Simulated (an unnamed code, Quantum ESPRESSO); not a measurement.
# The work function of Sr(100), 5 layers, one monolayer of Mg on top sites, level by level, part 2 of 5

How much energy does it take to lift an electron out of Sr(100), 5 layers, one monolayer of Mg on top sites, and how far do the settings matter?

Quantum ESPRESSO 7.5; plane-wave DFT, PBE, GBRV ultrasoft pseudopotentials; geometry and cross-check by the unnamed code with PAW datasets.

So far. Step 2 (Relaxation with the unnamed code): The relaxation lowers the energy by 4 meV an atom. Held were the atoms numbered 1, 2 and 3; the forces quoted are those on the free ones.

## Step 3: SCF with pw.x

A dipole correction (tefield, dipfield, eamp = 0) lets each face keep its own vacuum level; its ramp sits in the vacuum at emaxpos, and symmetry is switched off.

Level of this step: plane-wave DFT, PBE, GBRV ultrasoft pseudopotentials (Quantum ESPRESSO 7.5).

scf.in reads:

```
&control
  prefix = 'scf'
  outdir = './out'
  pseudo_dir = './pseudo'
  calculation = 'scf'
  tprnfor = .true.
  tefield = .true.
  dipfield = .true.
/
&system
  ibrav = 0
  nat = 6
  ntyp = 2
  ecutwfc = 40
  ecutrho = 200
  occupations = 'smearing'
  smearing = 'mv'
  degauss = 0.02
  edir = 3
  emaxpos = 0.97
  eopreg = 0.04
  eamp = 0.0
/
&electrons
  conv_thr = 1e-07
  mixing_beta = 0.4
  electron_maxstep = 120
  mixing_mode = 'local-TF'
/
ATOMIC_SPECIES
  Sr  87.6200  sr_pbe_v1.uspp.F.UPF
  Mg  24.3050  mg_pbe_v1.4.uspp.F.UPF
CELL_PARAMETERS angstrom
  4.29920922960000 0.00000000000000 0.00000000000000
  0.00000000000000 4.29920922960000 0.00000000000000
  0.00000000000000 0.00000000000000 31.16000000000000
ATOMIC_POSITIONS crystal
  Sr  0.000000000000 0.000000000000 0.266367137400
  Sr  0.500000000000 0.500000000000 0.363928113000
  Sr  0.000000000000 0.000000000000 0.461489088600
  Sr  0.500000000000 0.500000000000 0.557797253853
  Sr  0.000000000000 0.000000000000 0.654429643864
  Mg  0.000000000000 0.000000000000 0.769028427358
K_POINTS automatic
  6 6 1 0 0 0
```

The run is started by

```console
$ OMP_NUM_THREADS=1 mpirun -n 4 pw.x -nk 2 -in scf.in > scf.out
```

The program printed:

```text
Program PWSCF v.7.5 starts
[citation notice left out]

     Parallel version (MPI & OpenMP), running on       4 processor cores
     Number of MPI processes:                 4
     Threads/MPI process:                     1

     MPI processes distributed on     1 nodes
[...]
Current dimensions of program PWSCF are:
     Max number of different atomic species (ntypx) = 10
     Max number of k-points (npk) =  40000
     Max angular momentum in pseudopotentials (lmaxx) =  4
     Presently no symmetry can be used with electric field

     K-points division:     npool     =       2
     R & G space division:  proc/nbgrp/npool/nimage =       2
     Subspace diagonalization in iterative solution of the eigenvalue problem:
     a serial algorithm will be used

     Parallelization info
     --------------------
     sticks:   dense  smooth     PW     G-vecs:    dense   smooth      PW
     Min         524     422    120                92798    66438   10604
     Max         525     423    121                92803    66451   10637
     Sum        1049     845    241               185601   132889   21241

     Using Slab Decomposition

     bravais-lattice index     =            0
     lattice parameter (alat)  =       8.1243  a.u.
     unit-cell volume          =    3886.6122 (a.u.)^3
     number of atoms/cell      =            6
     number of atomic types    =            2
     number of electrons       =        60.00
     number of Kohn-Sham states=           36
     kinetic-energy cutoff     =      40.0000  Ry
     charge density cutoff     =     200.0000  Ry
     scf convergence threshold =      1.0E-07
     mixing beta               =       0.4000
     number of iterations used =            8  local-TF  mixing
     Exchange-correlation=  SLA  PW   PBX  PBC
                           (   1   4   3   4   0   0   0)

     celldm(1)=   8.124328  celldm(2)=   0.000000  celldm(3)=   0.000000
     celldm(4)=   0.000000  celldm(5)=   0.000000  celldm(6)=   0.000000

     crystal axes: (cart. coord. in units of alat)
               a(1) = (   1.000000   0.000000   0.000000 )
               a(2) = (   0.000000   1.000000   0.000000 )
               a(3) = (   0.000000   0.000000   7.247845 )

     reciprocal axes: (cart. coord. in units 2 pi/alat)
               b(1) = (  1.000000  0.000000  0.000000 )
               b(2) = (  0.000000  1.000000  0.000000 )
               b(3) = (  0.000000  0.000000  0.137972 )

     PseudoPot. # 1 for Sr read from file:
     ./pseudo/sr_pbe_v1.uspp.F.UPF
     Pseudo is Ultrasoft + core correction, Zval = 10.0
     Generated by new atomic code, or converted to UPF format
     Using radial grid of  883 points,  6 beta functions with:
                l(1) =   0
                l(2) =   0
                l(3) =   1
                l(4) =   1
                l(5) =   2
                l(6) =   2
     Q(r) pseudized with  6 coefficients,  rinner =    1.400   1.400   1.400
                                                       1.400   1.400

     PseudoPot. # 2 for Mg read from file:
     ./pseudo/mg_pbe_v1.4.uspp.F.UPF
     Pseudo is Ultrasoft, Zval = 10.0
     Generated by new atomic code, or converted to UPF format
     Using radial grid of  821 points,  7 beta functions with:
                l(1) =   0
                l(2) =   0
                l(3) =   0
                l(4) =   1
                l(5) =   1
                l(6) =   2
                l(7) =   2
     Q(r) pseudized with  8 coefficients,  rinner =    1.200   1.200   1.200
                                                       1.200   1.200

     atomic species   valence    mass     pseudopotential
     Sr               10.00    87.62000     Sr( 1.00)
     Mg               10.00    24.30500     Mg( 1.00)

     No symmetry found

   Cartesian axes

     site n.     atom                  positions (alat units)
         1        Sr     tau(   1) = (   0.0000000   0.0000000   1.9305876  )
         2        Sr     tau(   2) = (   0.5000000   0.5000000   2.6376944  )
         3        Sr     tau(   3) = (   0.0000000   0.0000000   3.3448012  )
         4        Sr     tau(   4) = (   0.5000000   0.5000000   4.0428278  )
         5        Sr     tau(   5) = (   0.0000000   0.0000000   4.7432043  )
         6        Mg     tau(   6) = (   0.0000000   0.0000000   5.5737985  )

     number of k points=    20  Marzari-Vanderbilt smearing, width (Ry)=  0.0200
                       cart. coord. in units 2pi/alat
        k(    1) = (   0.0000000   0.0000000   0.0000000), wk =   0.0555556
        k(    2) = (   0.0000000   0.1666667   0.0000000), wk =   0.1111111
        k(    3) = (   0.0000000   0.3333333   0.0000000), wk =   0.1111111
        k(    4) = (   0.0000000  -0.5000000   0.0000000), wk =   0.0555556
        k(    5) = (   0.1666667   0.0000000   0.0000000), wk =   0.1111111
        k(    6) = (   0.1666667   0.1666667   0.0000000), wk =   0.1111111
        k(    7) = (   0.1666667   0.3333333   0.0000000), wk =   0.1111111
        k(    8) = (   0.1666667  -0.5000000   0.0000000), wk =   0.1111111
        k(    9) = (   0.1666667  -0.3333333   0.0000000), wk =   0.1111111
        k(   10) = (   0.1666667  -0.1666667   0.0000000), wk =   0.1111111
[...]
k(   20) = (  -0.5000000  -0.5000000   0.0000000), wk =   0.0555556

     Dense  grid:   185601 G-vectors     FFT dimensions: (  40,  40, 270)

     Smooth grid:   132889 G-vectors     FFT dimensions: (  36,  36, 240)

     Initial potential from superposition of free atoms

     starting charge      59.5315, renormalised to      60.0000

     negative rho (up, down):  3.135E-01 0.000E+00

     Adding external electric field

     Computed dipole along edir(3) :
        Dipole                4.0636 Ry au,         10.3286 Debye
        Dipole field          0.0131 Ry au,

        Potential amp.       -1.4854 Ry
        Total length         56.5285 bohr

     Starting wfcs are   70 randomized atomic wfcs

     Self-consistent Calculation

     iteration #  1     ecut=    40.00 Ry     beta= 0.40
     Davidson diagonalization with overlap
     ethr =  1.00E-02,  avg # of iterations =  9.6

     negative rho (up, down):  4.336E-01 0.000E+00

     Adding external electric field

     Computed dipole along edir(3) :
[...]
Dipole               -0.1166 Ry au,         -0.2963 Debye
[...]
total energy              =    -475.91974117 Ry
     estimated scf accuracy    <       0.00003314 Ry

     iteration # 40     ecut=    40.00 Ry     beta= 0.40
[...]
negative rho (up, down):  3.248E-01 0.000E+00

[...]
Dipole               -0.1167 Ry au,         -0.2965 Debye
[...]
total energy              =    -475.91975089 Ry
     estimated scf accuracy    <       0.00000931 Ry

     iteration # 41     ecut=    40.00 Ry     beta= 0.40
[...]
negative rho (up, down):  3.248E-01 0.000E+00

[...]
Dipole               -0.1166 Ry au,         -0.2963 Debye
[...]
total energy              =    -475.91975853 Ry
     estimated scf accuracy    <       0.00000492 Ry

     iteration # 42     ecut=    40.00 Ry     beta= 0.40
[...]
negative rho (up, down):  3.248E-01 0.000E+00

[...]
Dipole               -0.1163 Ry au,         -0.2956 Debye
[...]
total energy              =    -475.91975893 Ry
     estimated scf accuracy    <       0.00000419 Ry

     iteration # 43     ecut=    40.00 Ry     beta= 0.40
[...]
negative rho (up, down):  3.248E-01 0.000E+00

[...]
Dipole               -0.1162 Ry au,         -0.2954 Debye
[...]
total energy              =    -475.91975897 Ry
     estimated scf accuracy    <       0.00000227 Ry

     iteration # 44     ecut=    40.00 Ry     beta= 0.40
[...]
negative rho (up, down):  3.248E-01 0.000E+00

[...]
Dipole               -0.1163 Ry au,         -0.2956 Debye
[...]
total energy              =    -475.91975890 Ry
     estimated scf accuracy    <       0.00000143 Ry

     iteration # 45     ecut=    40.00 Ry     beta= 0.40
[...]
negative rho (up, down):  3.248E-01 0.000E+00

[...]
Dipole               -0.1163 Ry au,         -0.2956 Debye
[...]
total energy              =    -475.91975892 Ry
     estimated scf accuracy    <       0.00000017 Ry

     iteration # 46     ecut=    40.00 Ry     beta= 0.40
[...]
negative rho (up, down):  3.248E-01 0.000E+00

[...]
Dipole               -0.1163 Ry au,         -0.2955 Debye
[...]
total energy              =    -475.91975893 Ry
     estimated scf accuracy    <       0.00000028 Ry

     iteration # 47     ecut=    40.00 Ry     beta= 0.40
[...]
negative rho (up, down):  3.248E-01 0.000E+00

[...]
Dipole               -0.1177 Ry au,         -0.2992 Debye
[...]
End of self-consistent calculation

          k = 0.0000 0.0000 0.0000 ( 16579 PWs)   bands (ev):

   -75.4603 -42.2374 -42.2219 -42.2219 -35.7580 -35.4958 -35.2210 -35.1836
   -35.1307 -17.7737 -17.6544 -17.6544 -17.4775 -17.4198 -17.4197 -17.2487
   -17.1651 -17.1651 -17.1571 -17.1111 -17.1111 -17.0947 -17.0638 -17.0638
    -2.1007  -1.8541  -1.4635  -0.8410  -0.0661   0.5819   1.7684   1.8366
     1.8437   2.0531   2.4407   2.6692

          k = 0.0000 0.1667 0.0000 ( 16595 PWs)   bands (ev):

   -75.4603 -42.2374 -42.2219 -42.2219 -35.7570 -35.4948 -35.2198 -35.1827
   -35.1298 -17.7712 -17.6783 -17.6524 -17.4749 -17.4441 -17.4176 -17.2437
   -17.2004 -17.1610 -17.1472 -17.1362 -17.1103 -17.0942 -17.0836 -17.0629
    -1.8276  -1.6125  -1.2194  -0.6001   0.1713   0.8301   1.7969   1.8997
     1.9645   2.0229   2.3584   2.6003

          k = 0.0000 0.3333 0.0000 ( 16596 PWs)   bands (ev):

   -75.4603 -42.2373 -42.2221 -42.2219 -35.7550 -35.4927 -35.2173 -35.1808
   -35.1278 -17.7663 -17.7254 -17.6483 -17.4922 -17.4696 -17.4133 -17.2510
   -17.2419 -17.1739 -17.1537 -17.1525 -17.1176 -17.1090 -17.0952 -17.0612
    -1.1139  -0.9286  -0.5471   0.0097   0.6949   1.2288   1.4517   1.5627
     1.8481   2.0052   2.2233   2.3225

          k = 0.0000-0.5000 0.0000 ( 16588 PWs)   bands (ev):

   -75.4603 -42.2373 -42.2221 -42.2218 -35.7539 -35.4917 -35.2161 -35.1799
   -35.1268 -17.7639 -17.7487 -17.6462 -17.5156 -17.4675 -17.4112 -17.2744
   -17.2504 -17.1896 -17.1543 -17.1479 -17.1307 -17.1087 -17.0972 -17.0603
    -0.5269   0.0961   0.1325   0.2280   0.3659   0.6773   1.0662   1.4744
     1.7245   1.7436   2.0621   2.3643

          k = 0.1667 0.0000 0.0000 ( 16595 PWs)   bands (ev):

   -75.4603 -42.2374 -42.2219 -42.2219 -35.7570 -35.4948 -35.2198 -35.1827
   -35.1298 -17.7712 -17.6783 -17.6524 -17.4749 -17.4441 -17.4176 -17.2437
   -17.2004 -17.1610 -17.1472 -17.1362 -17.1103 -17.0942 -17.0836 -17.0629
    -1.8276  -1.6125  -1.2194  -0.6001   0.1713   0.8301   1.7969   1.8997
     1.9645   2.0229   2.3584   2.6003

          k = 0.1667 0.1667 0.0000 ( 16571 PWs)   bands (ev):

   -75.4603 -42.2374 -42.2219 -42.2219 -35.7560 -35.4937 -35.2186 -35.1817
   -35.1288 -17.7687 -17.6768 -17.6753 -17.4721 -17.4425 -17.4408 -17.2382
   -17.2004 -17.1889 -17.1444 -17.1339 -17.1313 -17.0953 -17.0840 -17.0818
    -1.5658  -1.3723  -0.9736  -0.3580   0.4075   1.0572   1.9319   1.9881
     2.0052   2.0900   2.3708   2.4503

[...]
the Fermi energy is     1.4102 ev

!    total energy              =    -475.91975890 Ry
     estimated scf accuracy    <       0.00000003 Ry
     smearing contrib. (-TS)   =      -0.00323948 Ry
     internal energy E=F+TS    =    -475.91651942 Ry

     The total energy is F=E-TS. E is the sum of the following terms:
     one-electron contribution =   -1393.64727633 Ry
     hartree contribution      =     690.52880616 Ry
     xc contribution           =    -107.21340089 Ry
     ewald contribution        =     334.41530682 Ry
     electric field correction =       0.00004481 Ry

     convergence has been achieved in  47 iterations

     negative rho (up, down):  3.248E-01 0.000E+00

     Forces acting on atoms (cartesian axes, Ry/au):

     atom    1 type  1   force =    -0.00000021   -0.00000022    0.00303851
     atom    2 type  1   force =    -0.00000006    0.00000013   -0.00223975
     atom    3 type  1   force =    -0.00000014    0.00000003   -0.00111684
     atom    4 type  1   force =    -0.00000032   -0.00000023    0.00007380
     atom    5 type  1   force =     0.00000006    0.00000021    0.00000301
     atom    6 type  2   force =     0.00000068    0.00000008    0.00024127

     Total force =     0.003945     Total SCF correction =     0.000614
     SCF correction compared to forces is large: reduce conv_thr to get better values

[...]
=------------------------------------------------------------------------------=
   JOB DONE.
=------------------------------------------------------------------------------=
[key lines of the parts left out:]
Dipole field         -0.0004 Ry au,
```

Numbers from this step:

```
free energy             : -6475.2182 eV
Fermi energy            : 1.410 eV
dipole along the normal : -0.06229 e·Å
```

Routines nest. By routine:

```tsv
routine	calls
PWSCF	1
electrons	1
c_bands	47
cegterg	470
h_psi	1901
fftw	94344
vloc_psi	1901
sum_band	47
calbec	2411
mix_rho	47
newd	48
h_psi:calbec	1901
add_vuspsi	1901
s_psi	1901
```

The run needed 47 iterations to bring the estimated error under 1e-07 Ry; the largest force on any atom, held or free, is 0.08 eV/Å.

## Step 4: Electrostatic potential

plot_num = 11 writes the bare and Hartree potential. It leaves out exchange and correlation, which fade slowly, so it flattens close to the surface.

pot.in reads:

```
&inputpp
  prefix = 'scf'
  outdir = './out'
  filplot = 'pot.dat'
  plot_num = 11
/
```

The run is started by

```console
$ OMP_NUM_THREADS=1 mpirun -n 4 pp.x -in pot.in > pot.out
```

The program printed:

```text
[banner, memory and clock lines left out]
Program POST-PROC v.7.5 starts

          URL

     ./out/scf.save/

     IMPORTANT: XC functional enforced from input :
     Exchange-correlation= PBE
                           (   1   4   3   4   0   0   0)
     Any further DFT definition will be discarded
     Please, verify this is what you really want

     negative rho (up, down):  3.248E-01 0.000E+00

     Adding external electric field

     Computed dipole along edir(3) :
        Dipole               -0.1177 Ry au,         -0.2992 Debye
        Dipole field         -0.0004 Ry au,

        Potential amp.        0.0430 Ry
        Total length         56.5285 bohr

     Calling punch_plot, plot_num =  11

     Adding external electric field

     Computed dipole along edir(3) :
        Dipole               -0.1177 Ry au,         -0.2992 Debye
        Dipole field         -0.0004 Ry au,

        Potential amp.        0.0430 Ry
        Total length         56.5285 bohr

     Writing data to file  pot.dat
     Message from routine chdens:
     namelist plot not found or invalid, exiting
```

Numbers from this step:

* work function of the upper face: 3.119 eV
* slope of the potential above: 9.39e-4 eV/Å
* upper vacuum line continued to the top atoms, over the Fermi level: 3.114 eV
* work function of the lower face: 2.508 eV
* slope of the potential below: -0.001987 eV/Å
* lower vacuum line continued to the bottom atoms, over the Fermi level: 2.497 eV

The potential energy, planar mean oscillates, so the rows of the table below give means over windows of 3.06 Å about each position, cut where the curve ends. Its maxima inside the range that stand out by 2 % of the span (Å: eV): 9.8: 0.781, 12.8: 0.705, 15.9: 0.652, 18.9: 0.779, 22.5: 2.52, 30.0: 3.12. Its minima: 8.3: -12.6, 11.3: -12.2, 14.4: -12.2, 17.4: -12.1, 20.4: -12.5, 24.0: -3.97.

Electrostatic potential energy of an electron, with the sawtooth; zero at the Fermi level. Table of potential energy, planar mean by z; means over each step:

```tsv
z (Å)	potential energy, planar mean (eV)
1.53	2.52
4.59	2.42
7.65	-3.87
10.71	-3.96
13.77	-4.00
16.83	-3.98
19.89	-4.08
22.95	0.120
26.01	2.40
29.07	3.11
```

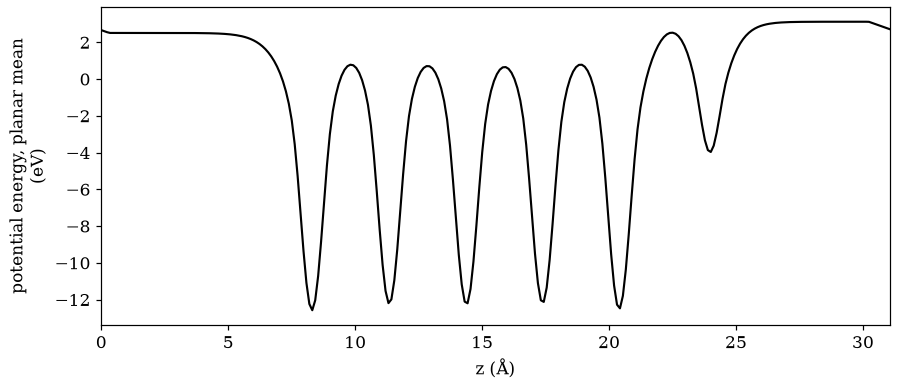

Potential energy, planar mean, plotted against z.

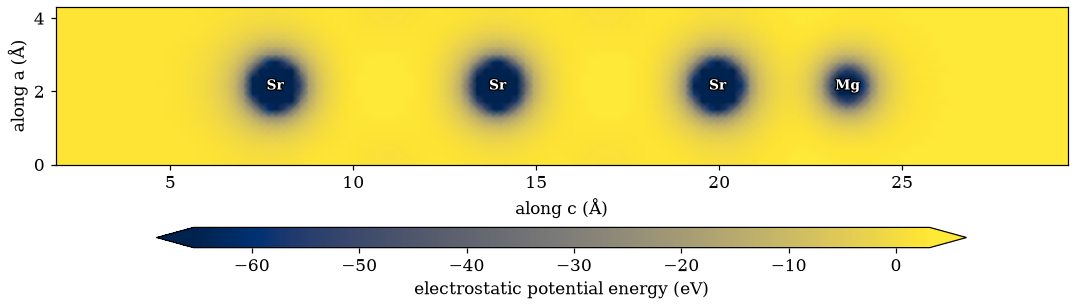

Electrostatic potential energy in the ca plane at fractional y = 0.000, with atoms of Sr and Mg within 0.2 Å of it. With pseudopotentials it is smooth inside the atoms' cores, unlike the true potential. The map starts off the cell's origin, so that atoms lie inside it. The far vacuum is left out of the map.

The vacuum is flat to 2.0 meV/Å, so its level is well defined. Inside the slab the curve depends on the local part of the pseudopotentials; only the vacuum level has a meaning of its own.

## Step 5: Macroscopic average

A running mean over one period damps the atomic wiggles and leaves the mean of this pseudopotential's potential.

avg.in reads:

```
1
pot.dat
1.0
410
3
5.7447674189
```

The run is started by

```console
$ OMP_NUM_THREADS=1 average.x < avg.in > avg.out
```

The program printed:

```text
[banner, memory and clock lines left out]
Program AVERAGE v.7.5 starts

          URL

     Reading header from file  pot.dat
     Reading data from file  pot.dat
     Output written to file avg.dat

[...]
```

Numbers from this step:

- average.x's running mean inside the slab, on the run's own zero: -2.600 eV
- mean potential by an exact Fourier window inside the slab, on the run's own zero: -2.600 eV

The potential energy (planar mean) oscillates, so the rows of the table below give means over windows of 3.04 Å about each position, cut where the curve ends. Its maxima inside the range that stand out by 2 % of the span (Å: eV): 9.8: 0.780, 12.8: 0.713, 15.9: 0.659, 18.8: 0.786, 22.5: 2.52, 30.2: 3.12. Its minima: 8.3: -12.6, 11.3: -12.2, 14.4: -12.3, 17.4: -12.2, 20.4: -12.5, 23.9: -3.97.

Electrostatic potential energy of an electron, with the sawtooth; zero at the Fermi level; window 3.0400 Å. Potential energy against z; means over each step:

```tsv
z (Å)	planar mean (eV)	running mean (eV)
1.52	2.52	2.56
4.56	2.42	2.30
7.60	-3.84	-2.79
10.64	-3.98	-4.01
13.68	-4.02	-4.03
16.72	-4.01	-4.05
19.76	-4.10	-3.99
22.80	0.174	-0.442
25.84	2.15	1.80
28.88	3.12	3.07
```

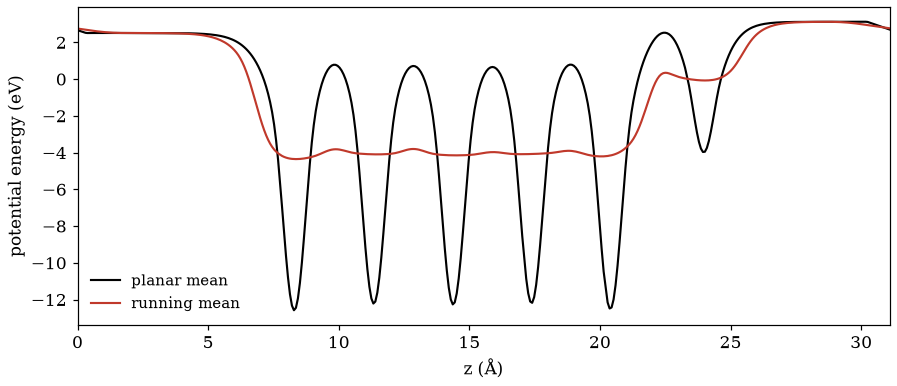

Potential energy against z.

Where the running mean is not flat inside, average.x's window, rounded to the grid, doesn't match the spacings there.

(Continued in part 3 of 5.)

[Logs are printed without paths, hosts, clocks, repeated set-up lines and the standing remarks that a program may print on its own settings, such as how far it seeks lower states.]

[Hosts, paths, dates, database ids (printed as entryN), source tags and the programs' standing remarks are cut or masked in the printed files.]

[Maps of the electrostatic potential energy from the unnamed code leave out the sawtooth potential of an applied field or a dipole correction, so their vacuum need not be flat; planar profiles and work functions include it.]
